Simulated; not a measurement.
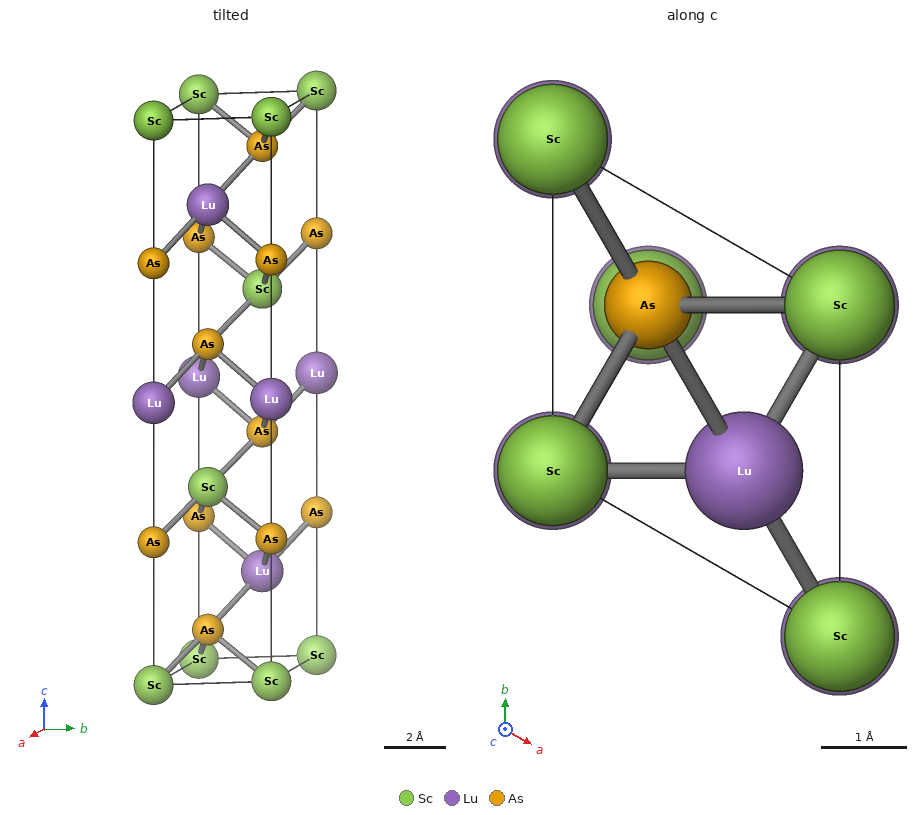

This ball-and-stick model is shown slightly off an axis and along the c axis. The lines enclose the conventional unit cell; boundary atoms appear with their images.

LuScAs2, space group R-3m (No. 166), a = 3.945 Å, b = 3.945 Å, c = 19.301 Å, α = 90.00°, β = 90.00°, γ = 120.00°. The initial geometry was a structure type filled with these elements by a generator (whether the compound takes this form wasn't checked). Earlier steps of the study, as a rule a relaxation of our own, may have changed the cell and positions, so they can lie some per cent off the listed ones. The program was used for an electronic-structure calculation on it.

This one geometry was computed with an electronic-structure code (DFT, plane waves, PAW) at three levels of theory: PBE with spin-orbit coupling, r2SCAN and PBE. It was relaxed beforehand with r2SCAN.

> How does the band gap change with the level of theory?

All levels give a metal.

> Collect the results in a table.

| level | cutoff (eV) | k-mesh of the run's cell | gap (eV) | pressure (GPa) |
| --- | --- | --- | --- | --- |
| PBE with spin-orbit coupling | 420 | 8×8×8 | metal | 0.5 |
| r2SCAN | 500 | 8×8×8 | metal | 0.0 |
| PBE | 420 | 8×8×8 | metal | 0.6 |

Gaps are taken on the k-mesh, the band path or extra points of each run.

Time and hardware: 3 timed runs behind this (inputs of 4 atoms) took 13 s to 1.7 min of wall time each, on 2 threads of Arm Neoverse V1. For example: PBE band structure, 13 s; r2SCAN single point, 25 s. Each time covers all that its run computed. The hosts were shared with other jobs. The program was a development build.
